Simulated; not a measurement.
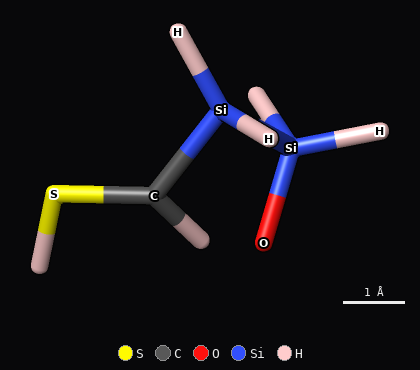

Fig. 1: The input geometry (stick view, seen at an oblique angle).

**Run report: CH6OSSi2, molecular dynamics (part 1 of 4)**

CH6OSSi2, computed with RKS PBE-D4/def2-SVP.

It belongs to a series of runs on one base structure; here: dynamics from the highest image of the converged band.

The input
```yaml
crystal:
  periodic: [false, false, false]
  atoms:
    - { symbol: S, position_ang: [-0.384968, 2.59111, -0.487941] }
    - { symbol: C, position_ang: [0.352447, 1.147728, -0.144387] }
    - { symbol: O, position_ang: [0.239613, -0.419225, 1.825052] }
    - { symbol: Si, position_ang: [-0.418343, -1.491318, 0.781022] }
    - { symbol: Si, position_ang: [0.403994, -0.375317, -1.233976] }
    - { symbol: H, position_ang: [-0.393284, 3.192861, 0.759582] }
    - { symbol: H, position_ang: [0.517221, 0.644952, 0.999882] }
    - { symbol: H, position_ang: [0.072516, -2.916596, 0.856101] }
    - { symbol: H, position_ang: [-1.924511, -1.520678, 0.640167] }
    - { symbol: H, position_ang: [1.868425, -0.691228, -1.40249] }
    - { symbol: H, position_ang: [-0.267708, -0.219288, -2.572612] }
basis:
  gaussian: { orbitals: def2-SVP }
hamiltonian:
  xc: pbe
  dispersion: d4
md:
  timestep: 0.5
  n_steps: 200
  ensemble: nve
  temperature: 300.0
  initial_velocities: maxwell_boltzmann
  seed: 6436
```

Run on 2 threads of Arm Neoverse V1, 24 GiB of memory available, shared host.

Command:
```bash
dft run input.yaml --threads 2 --pin off --max-ram 3072MiB --backend cpu --events-out ev --progress --plain --runs-dir out
```

Output
```
Engine: dft, aarch64-unknown-linux-gnu
Functional definition: PBE
  parameter kappa = 0.804
  parameter beta = 0.06672455060314922
  exchange = pbe_x(kappa = kappa, mu = beta*pi^2/3)
  correlation = pbe_c(beta = beta)
1246 factors; their error is unknown
mean field evaluation 1: about -29727.7897 eV, gradient 7.9e1 eV
mean field evaluation 2: about -29456.2079 eV, gradient 2.3e2 eV
mean field evaluation 4: about -29706.6439 eV, gradient 1.1e2 eV
mean field evaluation 8: about -29743.0731 eV, gradient 9.6e-1 eV
mean field evaluation 16: about -29742.9833 eV, gradient 1.6e-3 eV
mean field -29742.98333832 eV, -1093.0344771650 hartree, gradient 4.4e-5 eV, S^2 0.000000; 1 other end points of the search recorded, 0 dependent functions left out
the calculation of the forces begins
reference -29742.98337558 eV, -1093.0344785343 hartree; 32, 32 occupied and 80, 80 virtual orbitals, 1246 factors
md step     0: t =     0.00 fs  T =   300.0 K  F+E_penalty+E_count = -29743.29295081 eV  E_kin = 0.349002 eV  conserved = -29742.94394881 eV  (44 SCF iters)
these checks for a lower state are left out or cut short: starts, cluster_reference, orbital_swaps, neighbouring_geometries, increment
1246 factors; their error is unknown
mean field evaluation 32: about -29742.9809 eV, gradient 7.2e-6 eV
mean field -29742.98085836 eV, -1093.0343860281 hartree, gradient 7.2e-6 eV, S^2 0.000000; 0 other end points of the search recorded, 0 dependent functions left out
the calculation of the forces begins
reference -29742.98089556 eV, -1093.0343873952 hartree; 32, 32 occupied and 80, 80 virtual orbitals, 1246 factors
md step     1: t =     0.50 fs  T =   297.9 K  F+E_penalty+E_count = -29743.29047911 eV  E_kin = 0.346542 eV  conserved = -29742.94393720 eV  (34 SCF iters, 3 dispersion substeps)
[... from here on the SCF iterations and repeated set-up lines of each step are left out, up to the last step ...]
md step     2: t =     1.00 fs  T =   291.7 K  F+E_penalty+E_count = -29743.28328140 eV  E_kin = 0.339388 eV  conserved = -29742.94389376 eV  (34 SCF iters, 3 dispersion substeps)
md step     3: t =     1.50 fs  T =   282.1 K  F+E_penalty+E_count = -29743.27205073 eV  E_kin = 0.328226 eV  conserved = -29742.94382458 eV  (35 SCF iters, 3 dispersion substeps)
md step     4: t =     2.00 fs  T =   270.0 K  F+E_penalty+E_count = -29743.25788824 eV  E_kin = 0.314149 eV  conserved = -29742.94373932 eV  (35 SCF iters, 3 dispersion substeps)
md step     5: t =     2.50 fs  T =   256.6 K  F+E_penalty+E_count = -29743.24214641 eV  E_kin = 0.298495 eV  conserved = -29742.94365166 eV  (34 SCF iters, 3 dispersion substeps)
md step     6: t =     3.00 fs  T =   242.9 K  F+E_penalty+E_count = -29743.22620996 eV  E_kin = 0.282633 eV  conserved = -29742.94357683 eV  (34 SCF iters, 3 dispersion substeps)
md step     7: t =     3.50 fs  T =   230.1 K  F+E_penalty+E_count = -29743.21126107 eV  E_kin = 0.267734 eV  conserved = -29742.94352715 eV  (35 SCF iters, 3 dispersion substeps)
md step     8: t =     4.00 fs  T =   218.8 K  F+E_penalty+E_count = -29743.19808864 eV  E_kin = 0.254580 eV  conserved = -29742.94350852 eV  (34 SCF iters, 3 dispersion substeps)
md step     9: t =     4.50 fs  T =   209.3 K  F+E_penalty+E_count = -29743.18699404 eV  E_kin = 0.243474 eV  conserved = -29742.94351959 eV  (34 SCF iters, 3 dispersion substeps)
md step    10: t =     5.00 fs  T =   201.4 K  F+E_penalty+E_count = -29743.17781454 eV  E_kin = 0.234263 eV  conserved = -29742.94355169 eV  (33 SCF iters, 3 dispersion substeps)
md step    11: t =     5.50 fs  T =   194.7 K  F+E_penalty+E_count = -29743.17005439 eV  E_kin = 0.226462 eV  conserved = -29742.94359222 eV  (35 SCF iters, 3 dispersion substeps)
md step    12: t =     6.00 fs  T =   188.6 K  F+E_penalty+E_count = -29743.16307718 eV  E_kin = 0.219449 eV  conserved = -29742.94362845 eV  (35 SCF iters, 3 dispersion substeps)
md step    13: t =     6.50 fs  T =   182.8 K  F+E_penalty+E_count = -29743.15630234 eV  E_kin = 0.212652 eV  conserved = -29742.94365084 eV  (35 SCF iters, 3 dispersion substeps)
md step    14: t =     7.00 fs  T =   176.8 K  F+E_penalty+E_count = -29743.14935641 eV  E_kin = 0.205702 eV  conserved = -29742.94365469 eV  (35 SCF iters, 3 dispersion substeps)
md step    15: t =     7.50 fs  T =   170.6 K  F+E_penalty+E_count = -29743.14215296 eV  E_kin = 0.198512 eV  conserved = -29742.94364099 eV  (35 SCF iters, 3 dispersion substeps)
md step    16: t =     8.00 fs  T =   164.4 K  F+E_penalty+E_count = -29743.13489344 eV  E_kin = 0.191282 eV  conserved = -29742.94361113 eV  (35 SCF iters, 3 dispersion substeps)
md step    17: t =     8.50 fs  T =   158.6 K  F+E_penalty+E_count = -29743.12802115 eV  E_kin = 0.184448 eV  conserved = -29742.94357269 eV  (35 SCF iters, 3 dispersion substeps)
md step    18: t =     9.00 fs  T =   153.5 K  F+E_penalty+E_count = -29743.12212650 eV  E_kin = 0.178595 eV  conserved = -29742.94353126 eV  (34 SCF iters, 3 dispersion substeps)
md step    19: t =     9.50 fs  T =   149.9 K  F+E_penalty+E_count = -29743.11785230 eV  E_kin = 0.174359 eV  conserved = -29742.94349336 eV  (34 SCF iters, 3 dispersion substeps)
md step    20: t =    10.00 fs  T =   148.1 K  F+E_penalty+E_count = -29743.11579944 eV  E_kin = 0.172336 eV  conserved = -29742.94346337 eV  (34 SCF iters, 3 dispersion substeps)
md step    21: t =    10.50 fs  T =   148.7 K  F+E_penalty+E_count = -29743.11645315 eV  E_kin = 0.173009 eV  conserved = -29742.94344434 eV  (32 SCF iters, 3 dispersion substeps)
md step    22: t =    11.00 fs  T =   151.9 K  F+E_penalty+E_count = -29743.12012941 eV  E_kin = 0.176690 eV  conserved = -29742.94343899 eV  (32 SCF iters, 3 dispersion substeps)
md step    23: t =    11.50 fs  T =   157.7 K  F+E_penalty+E_count = -29743.12693769 eV  E_kin = 0.183489 eV  conserved = -29742.94344896 eV  (32 SCF iters, 3 dispersion substeps)
md step    24: t =    12.00 fs  T =   166.1 K  F+E_penalty+E_count = -29743.13675707 eV  E_kin = 0.193282 eV  conserved = -29742.94347489 eV  (32 SCF iters, 3 dispersion substeps)
md step    25: t =    12.50 fs  T =   176.8 K  F+E_penalty+E_count = -29743.14922028 eV  E_kin = 0.205703 eV  conserved = -29742.94351761 eV  (47 SCF iters, 3 dispersion substeps)
md step    26: t =    13.00 fs  T =   189.2 K  F+E_penalty+E_count = -29743.16370075 eV  E_kin = 0.220123 eV  conserved = -29742.94357783 eV  (33 SCF iters, 3 dispersion substeps)
md step    27: t =    13.50 fs  T =   202.6 K  F+E_penalty+E_count = -29743.17930887 eV  E_kin = 0.235655 eV  conserved = -29742.94365420 eV  (33 SCF iters, 3 dispersion substeps)
md step    28: t =    14.00 fs  T =   215.9 K  F+E_penalty+E_count = -29743.19491751 eV  E_kin = 0.251173 eV  conserved = -29742.94374445 eV  (33 SCF iters, 3 dispersion substeps)
md step    29: t =    14.50 fs  T =   228.1 K  F+E_penalty+E_count = -29743.20922610 eV  E_kin = 0.265383 eV  conserved = -29742.94384332 eV  (34 SCF iters, 3 dispersion substeps)
md step    30: t =    15.00 fs  T =   238.1 K  F+E_penalty+E_count = -29743.22087512 eV  E_kin = 0.276937 eV  conserved = -29742.94393848 eV  (31 SCF iters, 3 dispersion substeps)
md step    31: t =    15.50 fs  T =   244.7 K  F+E_penalty+E_count = -29743.22863453 eV  E_kin = 0.284624 eV  conserved = -29742.94401095 eV  (32 SCF iters, 3 dispersion substeps)
md step    32: t =    16.00 fs  T =   247.3 K  F+E_penalty+E_count = -29743.23168320 eV  E_kin = 0.287647 eV  conserved = -29742.94403624 eV  (31 SCF iters, 3 dispersion substeps)
md step    33: t =    16.50 fs  T =   245.8 K  F+E_penalty+E_count = -29743.22996837 eV  E_kin = 0.285979 eV  conserved = -29742.94398912 eV  (34 SCF iters, 3 dispersion substeps)
md step    34: t =    17.00 fs  T =   241.3 K  F+E_penalty+E_count = -29743.22454973 eV  E_kin = 0.280691 eV  conserved = -29742.94385861 eV  (34 SCF iters, 3 dispersion substeps)
md step    35: t =    17.50 fs  T =   235.6 K  F+E_penalty+E_count = -29743.21771482 eV  E_kin = 0.274050 eV  conserved = -29742.94366442 eV  (34 SCF iters, 3 dispersion substeps)
md step    36: t =    18.00 fs  T =   231.4 K  F+E_penalty+E_count = -29743.21262719 eV  E_kin = 0.269162 eV  conserved = -29742.94346542 eV  (34 SCF iters, 3 dispersion substeps)
md step    37: t =    18.50 fs  T =   231.3 K  F+E_penalty+E_count = -29743.21241811 eV  E_kin = 0.269077 eV  conserved = -29742.94334136 eV  (33 SCF iters, 3 dispersion substeps)
md step    38: t =    19.00 fs  T =   236.9 K  F+E_penalty+E_count = -29743.21899906 eV  E_kin = 0.275646 eV  conserved = -29742.94335312 eV  (33 SCF iters, 3 dispersion substeps)
md step    39: t =    19.50 fs  T =   248.1 K  F+E_penalty+E_count = -29743.23218340 eV  E_kin = 0.288681 eV  conserved = -29742.94350234 eV  (33 SCF iters, 3 dispersion substeps)
md step    40: t =    20.00 fs  T =   263.0 K  F+E_penalty+E_count = -29743.24965932 eV  E_kin = 0.305926 eV  conserved = -29742.94373374 eV  (33 SCF iters, 3 dispersion substeps)
md step    41: t =    20.50 fs  T =   278.4 K  F+E_penalty+E_count = -29743.26783169 eV  E_kin = 0.323867 eV  conserved = -29742.94396494 eV  (34 SCF iters, 3 dispersion substeps)
md step    42: t =    21.00 fs  T =   291.3 K  F+E_penalty+E_count = -29743.28305927 eV  E_kin = 0.338929 eV  conserved = -29742.94413036 eV  (33 SCF iters, 3 dispersion substeps)
md step    43: t =    21.50 fs  T =   299.5 K  F+E_penalty+E_count = -29743.29266939 eV  E_kin = 0.348467 eV  conserved = -29742.94420202 eV  (33 SCF iters, 3 dispersion substeps)
md step    44: t =    22.00 fs  T =   301.9 K  F+E_penalty+E_count = -29743.29542762 eV  E_kin = 0.351243 eV  conserved = -29742.94418480 eV  (32 SCF iters, 3 dispersion substeps)
md step    45: t =    22.50 fs  T =   298.6 K  F+E_penalty+E_count = -29743.29149965 eV  E_kin = 0.347398 eV  conserved = -29742.94410142 eV  (33 SCF iters, 3 dispersion substeps)
md step    46: t =    23.00 fs  T =   290.7 K  F+E_penalty+E_count = -29743.28212235 eV  E_kin = 0.338142 eV  conserved = -29742.94398003 eV  (33 SCF iters, 3 dispersion substeps)
md step    47: t =    23.50 fs  T =   279.7 K  F+E_penalty+E_count = -29743.26918518 eV  E_kin = 0.325343 eV  conserved = -29742.94384223 eV  (33 SCF iters, 3 dispersion substeps)
md step    48: t =    24.00 fs  T =   267.5 K  F+E_penalty+E_count = -29743.25485736 eV  E_kin = 0.311150 eV  conserved = -29742.94370774 eV  (34 SCF iters, 3 dispersion substeps)
md step    49: t =    24.50 fs  T =   255.9 K  F+E_penalty+E_count = -29743.24127596 eV  E_kin = 0.297685 eV  conserved = -29742.94359098 eV  (32 SCF iters, 3 dispersion substeps)
md step    50: t =    25.00 fs  T =   246.5 K  F+E_penalty+E_count = -29743.23030352 eV  E_kin = 0.286800 eV  conserved = -29742.94350357 eV  (33 SCF iters, 3 dispersion substeps)
md step    51: t =    25.50 fs  T =   240.6 K  F+E_penalty+E_count = -29743.22332801 eV  E_kin = 0.279870 eV  conserved = -29742.94345794 eV  (33 SCF iters, 3 dispersion substeps)
md step    52: t =    26.00 fs  T =   238.6 K  F+E_penalty+E_count = -29743.22107763 eV  E_kin = 0.277613 eV  conserved = -29742.94346461 eV  (33 SCF iters, 3 dispersion substeps)
md step    53: t =    26.50 fs  T =   240.6 K  F+E_penalty+E_count = -29743.22345533 eV  E_kin = 0.279922 eV  conserved = -29742.94353367 eV  (33 SCF iters, 3 dispersion substeps)
md step    54: t =    27.00 fs  T =   245.6 K  F+E_penalty+E_count = -29743.22940555 eV  E_kin = 0.285737 eV  conserved = -29742.94366858 eV  (43 SCF iters, 3 dispersion substeps)
md step    55: t =    27.50 fs  T =   251.9 K  F+E_penalty+E_count = -29743.23689104 eV  E_kin = 0.293032 eV  conserved = -29742.94385891 eV  (33 SCF iters, 3 dispersion substeps)
md step    56: t =    28.00 fs  T =   257.0 K  F+E_penalty+E_count = -29743.24310426 eV  E_kin = 0.299036 eV  conserved = -29742.94406781 eV  (33 SCF iters, 3 dispersion substeps)
md step    57: t =    28.50 fs  T =   258.6 K  F+E_penalty+E_count = -29743.24507932 eV  E_kin = 0.300854 eV  conserved = -29742.94422534 eV  (33 SCF iters, 3 dispersion substeps)
md step    58: t =    29.00 fs  T =   254.9 K  F+E_penalty+E_count = -29743.24077614 eV  E_kin = 0.296535 eV  conserved = -29742.94424137 eV  (32 SCF iters, 3 dispersion substeps)
md step    59: t =    29.50 fs  T =   246.1 K  F+E_penalty+E_count = -29743.23039170 eV  E_kin = 0.286335 eV  conserved = -29742.94405634 eV  (32 SCF iters, 3 dispersion substeps)
md step    60: t =    30.00 fs  T =   235.0 K  F+E_penalty+E_count = -29743.21713271 eV  E_kin = 0.273419 eV  conserved = -29742.94371357 eV  (31 SCF iters, 3 dispersion substeps)
md step    61: t =    30.50 fs  T =   226.1 K  F+E_penalty+E_count = -29743.20642760 eV  E_kin = 0.263040 eV  conserved = -29742.94338714 eV  (32 SCF iters, 3 dispersion substeps)
md step    62: t =    31.00 fs  T =   223.5 K  F+E_penalty+E_count = -29743.20328097 eV  E_kin = 0.259992 eV  conserved = -29742.94328852 eV  (32 SCF iters, 3 dispersion substeps)
md step    63: t =    31.50 fs  T =   228.4 K  F+E_penalty+E_count = -29743.20917636 eV  E_kin = 0.265677 eV  conserved = -29742.94349919 eV  (32 SCF iters, 3 dispersion substeps)
md step    64: t =    32.00 fs  T =   238.1 K  F+E_penalty+E_count = -29743.22091920 eV  E_kin = 0.277028 eV  conserved = -29742.94389074 eV  (31 SCF iters, 3 dispersion substeps)
md step    65: t =    32.50 fs  T =   247.8 K  F+E_penalty+E_count = -29743.23249408 eV  E_kin = 0.288257 eV  conserved = -29742.94423679 eV  (31 SCF iters, 3 dispersion substeps)
md step    66: t =    33.00 fs  T =   252.8 K  F+E_penalty+E_count = -29743.23843110 eV  E_kin = 0.294055 eV  conserved = -29742.94437612 eV  (32 SCF iters, 3 dispersion substeps)
md step    67: t =    33.50 fs  T =   251.0 K  F+E_penalty+E_count = -29743.23628321 eV  E_kin = 0.291995 eV  conserved = -29742.94428828 eV  (32 SCF iters, 3 dispersion substeps)
md step    68: t =    34.00 fs  T =   243.3 K  F+E_penalty+E_count = -29743.22706711 eV  E_kin = 0.283015 eV  conserved = -29742.94405255 eV  (31 SCF iters, 3 dispersion substeps)
md step    69: t =    34.50 fs  T =   232.4 K  F+E_penalty+E_count = -29743.21417273 eV  E_kin = 0.270400 eV  conserved = -29742.94377230 eV  (32 SCF iters, 3 dispersion substeps)
md step    70: t =    35.00 fs  T =   222.0 K  F+E_penalty+E_count = -29743.20181565 eV  E_kin = 0.258288 eV  conserved = -29742.94352735 eV  (32 SCF iters, 3 dispersion substeps)
md step    71: t =    35.50 fs  T =   215.3 K  F+E_penalty+E_count = -29743.19377708 eV  E_kin = 0.250415 eV  conserved = -29742.94336202 eV  (32 SCF iters, 3 dispersion substeps)
md step    72: t =    36.00 fs  T =   214.4 K  F+E_penalty+E_count = -29743.19266638 eV  E_kin = 0.249377 eV  conserved = -29742.94328973 eV  (31 SCF iters, 3 dispersion substeps)
md step    73: t =    36.50 fs  T =   220.3 K  F+E_penalty+E_count = -29743.19964212 eV  E_kin = 0.256334 eV  conserved = -29742.94330855 eV  (31 SCF iters, 3 dispersion substeps)
md step    74: t =    37.00 fs  T =   232.9 K  F+E_penalty+E_count = -29743.21440725 eV  E_kin = 0.270996 eV  conserved = -29742.94341103 eV  (32 SCF iters, 3 dispersion substeps)
md step    75: t =    37.50 fs  T =   250.8 K  F+E_penalty+E_count = -29743.23532314 eV  E_kin = 0.291735 eV  conserved = -29742.94358832 eV  (31 SCF iters, 3 dispersion substeps)
md step    76: t =    38.00 fs  T =   271.4 K  F+E_penalty+E_count = -29743.25956025 eV  E_kin = 0.315729 eV  conserved = -29742.94383089 eV  (32 SCF iters, 3 dispersion substeps)
md step    77: t =    38.50 fs  T =   291.6 K  F+E_penalty+E_count = -29743.28329901 eV  E_kin = 0.339180 eV  conserved = -29742.94411893 eV  (32 SCF iters, 3 dispersion substeps)
md step    78: t =    39.00 fs  T =   307.5 K  F+E_penalty+E_count = -29743.30212313 eV  E_kin = 0.357718 eV  conserved = -29742.94440475 eV  (32 SCF iters, 3 dispersion substeps)
md step    79: t =    39.50 fs  T =   315.7 K  F+E_penalty+E_count = -29743.31183447 eV  E_kin = 0.367234 eV  conserved = -29742.94460004 eV  (32 SCF iters, 3 dispersion substeps)
md step    80: t =    40.00 fs  T =   314.0 K  F+E_penalty+E_count = -29743.30983906 eV  E_kin = 0.365248 eV  conserved = -29742.94459086 eV  (32 SCF iters, 3 dispersion substeps)
md step    81: t =    40.50 fs  T =   303.0 K  F+E_penalty+E_count = -29743.29683805 eV  E_kin = 0.352540 eV  conserved = -29742.94429790 eV  (31 SCF iters, 3 dispersion substeps)
md step    82: t =    41.00 fs  T =   287.2 K  F+E_penalty+E_count = -29743.27784845 eV  E_kin = 0.334069 eV  conserved = -29742.94377981 eV  (32 SCF iters, 3 dispersion substeps)
md step    83: t =    41.50 fs  T =   273.2 K  F+E_penalty+E_count = -29743.26111433 eV  E_kin = 0.317839 eV  conserved = -29742.94327548 eV  (32 SCF iters, 3 dispersion substeps)
md step    84: t =    42.00 fs  T =   267.6 K  F+E_penalty+E_count = -29743.25443263 eV  E_kin = 0.311353 eV  conserved = -29742.94307946 eV  (33 SCF iters, 3 dispersion substeps)
md step    85: t =    42.50 fs  T =   272.9 K  F+E_penalty+E_count = -29743.26081687 eV  E_kin = 0.317513 eV  conserved = -29742.94330350 eV  (33 SCF iters, 3 dispersion substeps)
md step    86: t =    43.00 fs  T =   286.3 K  F+E_penalty+E_count = -29743.27687295 eV  E_kin = 0.333096 eV  conserved = -29742.94377681 eV  (33 SCF iters, 3 dispersion substeps)
md step    87: t =    43.50 fs  T =   301.8 K  F+E_penalty+E_count = -29743.29527068 eV  E_kin = 0.351065 eV  conserved = -29742.94420555 eV  (30 SCF iters, 3 dispersion substeps)
md step    88: t =    44.00 fs  T =   313.5 K  F+E_penalty+E_count = -29743.30909717 eV  E_kin = 0.364697 eV  conserved = -29742.94440016 eV  (31 SCF iters, 3 dispersion substeps)
md step    89: t =    44.50 fs  T =   318.5 K  F+E_penalty+E_count = -29743.31483042 eV  E_kin = 0.370479 eV  conserved = -29742.94435111 eV  (31 SCF iters, 3 dispersion substeps)
md step    90: t =    45.00 fs  T =   316.8 K  F+E_penalty+E_count = -29743.31269494 eV  E_kin = 0.368538 eV  conserved = -29742.94415673 eV  (32 SCF iters, 3 dispersion substeps)
md step    91: t =    45.50 fs  T =   310.6 K  F+E_penalty+E_count = -29743.30531596 eV  E_kin = 0.361390 eV  conserved = -29742.94392585 eV  (32 SCF iters, 3 dispersion substeps)
md step    92: t =    46.00 fs  T =   302.9 K  F+E_penalty+E_count = -29743.29608226 eV  E_kin = 0.352353 eV  conserved = -29742.94372904 eV  (31 SCF iters, 3 dispersion substeps)
md step    93: t =    46.50 fs  T =   296.1 K  F+E_penalty+E_count = -29743.28800621 eV  E_kin = 0.344411 eV  conserved = -29742.94359472 eV  (32 SCF iters, 3 dispersion substeps)
md step    94: t =    47.00 fs  T =   292.0 K  F+E_penalty+E_count = -29743.28319892 eV  E_kin = 0.339672 eV  conserved = -29742.94352728 eV  (32 SCF iters, 3 dispersion substeps)
md step    95: t =    47.50 fs  T =   291.6 K  F+E_penalty+E_count = -29743.28274614 eV  E_kin = 0.339225 eV  conserved = -29742.94352157 eV  (32 SCF iters, 3 dispersion substeps)
md step    96: t =    48.00 fs  T =   295.0 K  F+E_penalty+E_count = -29743.28674784 eV  E_kin = 0.343174 eV  conserved = -29742.94357338 eV  (32 SCF iters, 3 dispersion substeps)
md step    97: t =    48.50 fs  T =   301.4 K  F+E_penalty+E_count = -29743.29436792 eV  E_kin = 0.350683 eV  conserved = -29742.94368447 eV  (31 SCF iters, 3 dispersion substeps)
md step    98: t =    49.00 fs  T =   309.5 K  F+E_penalty+E_count = -29743.30385275 eV  E_kin = 0.360002 eV  conserved = -29742.94385101 eV  (32 SCF iters, 3 dispersion substeps)
md step    99: t =    49.50 fs  T =   316.8 K  F+E_penalty+E_count = -29743.31263513 eV  E_kin = 0.368582 eV  conserved = -29742.94405298 eV  (32 SCF iters, 3 dispersion substeps)
md step   100: t =    50.00 fs  T =   321.0 K  F+E_penalty+E_count = -29743.31772148 eV  E_kin = 0.373486 eV  conserved = -29742.94423518 eV  (32 SCF iters, 3 dispersion substeps)
md step   101: t =    50.50 fs  T =   320.0 K  F+E_penalty+E_count = -29743.31660061 eV  E_kin = 0.372297 eV  conserved = -29742.94430399 eV  (33 SCF iters, 3 dispersion substeps)
```

Run time: the PBE-D4/def2-SVP dynamics run behind this (11 atoms in its input) needed 8.3 min (wall time) on 2 threads of Arm Neoverse V1. The machine was shared, and the program was a development build.
